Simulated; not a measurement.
A series of calculations on BNH5OCl

Part 1: Relaxation

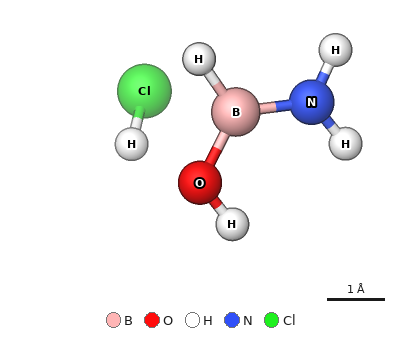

BNH₅OCl, before the relaxation. A ball-and-stick model, seen at a tilt.

The run was meant to prepare an end point of a later path (reaction) calculation, from a guessed geometry; whether the relaxed structure still is that end point isn't judged here.

Theory: RKS PBE/def2-mTZVP.

Input
```yaml
crystal:
  periodic: [false, false, false]
  atoms:
    - { symbol: B, position_ang: [-0.145588, -0.095442, 0.040961] }
    - { symbol: O, position_ang: [-0.083585, -0.436198, 1.400025] }
    - { symbol: H, position_ang: [-0.940759, -0.735111, 1.760804] }
    - { symbol: H, position_ang: [0.884863, 0.252911, -0.460982] }
    - { symbol: "N", position_ang: [-1.308094, -0.229579, -0.739598] }
    - { symbol: H, position_ang: [-2.22674, -0.477423, -0.379085] }
    - { symbol: H, position_ang: [-1.334515, 0.060181, -1.713511] }
    - { symbol: Cl, position_ang: [-0.218618, 2.799099, 1.066013] }
    - { symbol: H, position_ang: [0.131335, 1.722161, 1.789874] }
basis:
  gaussian: { orbitals: def2-mTZVP }
hamiltonian:
  xc: pbe
relax:
  f_tol: 0.03
  max_steps: 50
```

Launched with:
```bash
dft run input.yaml --threads 2 --pin off --max-ram 3072MiB --backend cpu --events-out ev --progress --plain --runs-dir out
```

> What does the optimiser find from here?

The largest move after the best rigid fit is that of Cl8, 1.94 Å. Largest moves by element: Cl 1.94 Å, O 1.10 Å, H 1.09 Å, N 0.58 Å, B 0.52 Å. Near-neighbour distances that change, for instance: Cl8–H9 1.344 → 1.331 Å, B1–O2 1.403 → 1.393 Å. Bond angles that change, for instance: B1–O2–H3 113.2° → 115.8°. Over 22 accepted moves (26 points after the start) the energy falls by 5.47 kcal/mol. The largest force component goes from 0.59 to 0.0073 eV/Å. The line search rejected the trial steps at points 4, 11, 19, 22 of the run, counted from 0. The forces were under the threshold at step 20 (counted from 0), but the run went on from there.

Step by step:

| step | E − E(0), kcal/mol | largest force component, eV/Å | note |
| --- | --- | --- | --- |
| 0 | 0.00 | 0.5897 |  |
| 1 | -1.28 | 0.7256 |  |
| 2 | -2.27 | 0.7914 |  |
| 3 | -3.16 | 0.6116 |  |
| 4 | -2.97 | 1.5752 | rejected |
| 5 | -3.78 | 0.1150 |  |
| 6 | -4.08 | 0.0735 |  |
| 7 | -4.41 | 0.1764 |  |
| 8 | -4.70 | 0.2409 |  |
| 9 | -4.91 | 0.3137 |  |
| 10 | -5.07 | 0.2348 |  |
| 11 | -5.06 | 0.1413 | rejected |
| 12 | -5.16 | 0.1307 |  |
| 13 | -5.25 | 0.0328 |  |
| 14 | -5.31 | 0.1723 |  |
| 15 | -5.35 | 0.0964 |  |
| 16 | -5.39 | 0.0526 |  |
| 17 | -5.41 | 0.1153 |  |
| 18 | -5.43 | 0.0729 |  |
| 19 | -5.41 | 0.0847 | rejected |
| 20 | -5.44 | 0.0158 |  |
| 21 | -5.45 | 0.0343 |  |
| 22 | -5.44 | 0.1271 | rejected |
| 23 | -5.46 | 0.0266 |  |
| 24 | -5.46 | 0.0560 |  |
| 25 | -5.47 | 0.0327 |  |
| 26 | -5.47 | 0.0073 |  |

The structure at the end:

```xyz
9

B    -0.4545    0.1585   -0.2922
O    -0.5453    0.4968    1.0557
H    -1.2466    0.0441    1.5604
H     0.3997    0.7167   -0.9202
N    -1.2976   -0.7791   -0.9123
H    -2.0456   -1.2965   -0.4558
H    -1.2052   -1.0058   -1.8979
Cl    0.8591    2.7386    2.6834
H     0.2944    1.7871    1.9435
```

The end point in the same view:

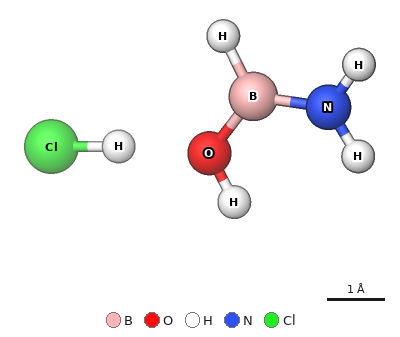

Limits of the set-up: the start holds two separate molecules, 2.2 Å apart at their closest, whose relative position is a soft coordinate and is computed without a dispersion correction.

Part 2: Relaxation

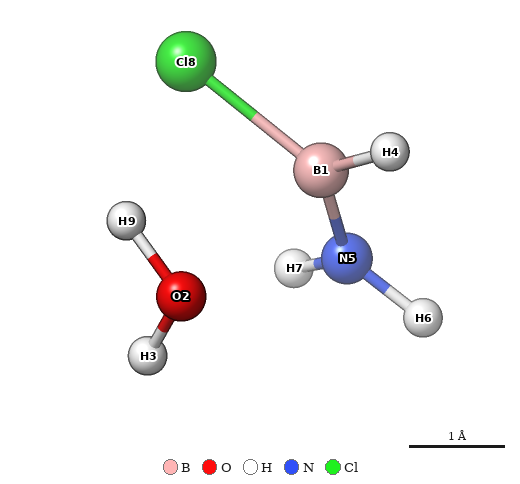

BNH5OCl, before the relaxation. The picture is a ball-and-stick view, seen from a free direction.

The run was meant to prepare an end point of a later path (reaction) calculation, from a guessed geometry; whether the relaxed structure still is that end point isn't judged here.

All numbers below come from an electronic-structure code, RKS PBE/def2-mTZVP.

Input
```yaml
crystal:
  periodic: [false, false, false]
  atoms:
    - { symbol: B, position_ang: [-0.103385, 0.473859, -0.409451] }
    - { symbol: O, position_ang: [-0.119877, -0.132911, 2.132278] }
    - { symbol: H, position_ang: [-1.09114, -0.098049, 2.223466] }
    - { symbol: H, position_ang: [0.885675, -0.185888, -0.462342] }
    - { symbol: "N", position_ang: [-1.344377, 0.03227, -0.868007] }
    - { symbol: H, position_ang: [-1.487975, -0.916796, -1.20219] }
    - { symbol: H, position_ang: [-2.172385, 0.620487, -0.919918] }
    - { symbol: Cl, position_ang: [0.047354, 2.248341, 0.06776] }
    - { symbol: H, position_ang: [0.144411, 0.819287, 2.202902] }
basis:
  gaussian: { orbitals: def2-mTZVP }
hamiltonian:
  xc: pbe
relax:
  f_tol: 0.03
  max_steps: 50
```

Command:
```bash
dft run input.yaml --threads 2 --pin off --max-ram 3072MiB --backend cpu --events-out ev --progress --plain --runs-dir out
```

> Predict the outcome.

Over 27 accepted moves (29 points after the start) the energy falls by 1.28 kcal/mol. Largest force component: 0.58 eV/Å at the start, 0.0093 eV/Å at the end. The line search rejected the trial steps at points 3, 13 of the run, counted from 0. The forces were under the threshold at step 20 (counted from 0), but the run went on from there. H3 moves most after the best rigid fit: 1.37 Å. By element the largest moves are H 1.37 Å, O 0.77 Å, N 0.54 Å, Cl 0.32 Å, B 0.32 Å. Some distances before and after: B1–Cl8 1.844 → 1.798 Å, O2–H9 0.991 → 0.978 Å, B1–N5 1.395 → 1.390 Å. The run took 51 s on 2 threads of Arm Neoverse V1, with other jobs on the host, peak memory 0.15 GiB.

The structure at the end:

```xyz
9

B    -0.2318    0.4361   -0.6961
O     0.0382   -0.0937    2.8877
H    -0.6769    0.1446    3.5052
H     0.7258   -0.2730   -0.6342
N    -1.3748    0.0782   -1.4005
H    -1.4546   -0.8134   -1.8831
H    -2.2073    0.6601   -1.4675
Cl   -0.1767    2.0274    0.1387
H     0.1164    0.6943    2.3141
```

After the run, drawn alike:

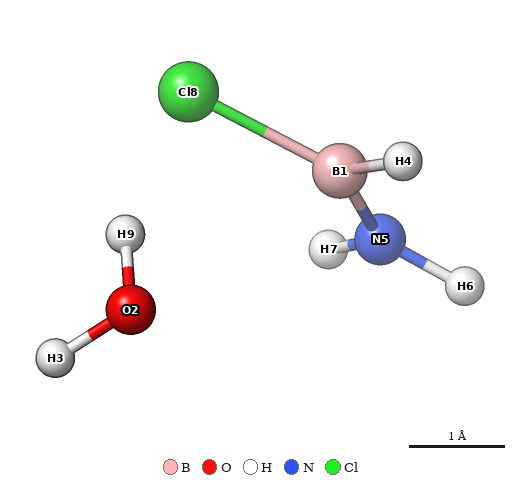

Limits of the set-up: the start holds two separate molecules, 2.6 Å apart at their closest, whose relative position is a soft coordinate and is computed without a dispersion correction.

Part 3: Path

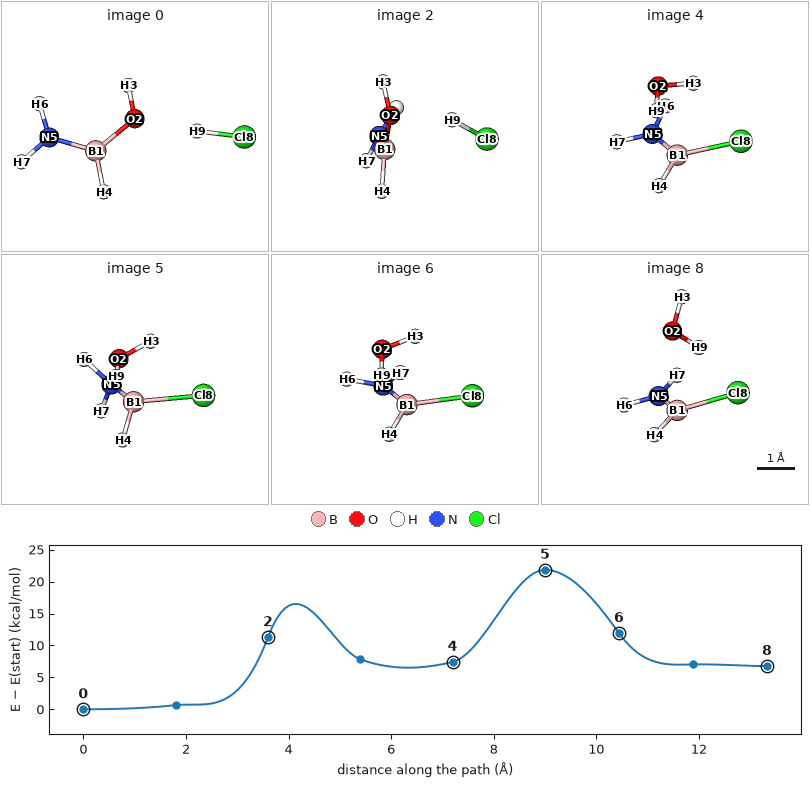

A search for the minimum-energy path of BNH5OCl by the nudged elastic band. Images are numbered from 0 (start) to 8 (end). A ball-and-stick model, seen at a tilt.

The calculation used RKS PBE/def2-mTZVP. Settings: 7 movable images; climbing image; force threshold 0.03 eV/Å; iteration limit 60; starting path through a guess of the saddle point.

> Describe the mechanism and the energy profile.

The path has more than one stage, and so few images may leave a stage unresolved. Breaking: B1–O2 (1.39 → 1.70 at the top → 3.63 Å), Cl8–H9 (1.33 → 3.11 at the top → 2.57 Å). Forming: B1–Cl8 (4.15 → 1.93 at the top → 1.80 Å), O2–H9 (1.78 → 0.98 at the top → 0.98 Å). The energy climbs by 21.8 kcal/mol to image 5 and then falls by 15.1 kcal/mol, so the end point sits at +6.8 kcal/mol. The band converged in 52 iterations. The largest component of the band force went from 41 to 0.022 eV/Å. The climbing image converged on the top of the path. Its vibrational analysis gives one imaginary mode (355i cm⁻¹), as a transition state must have.
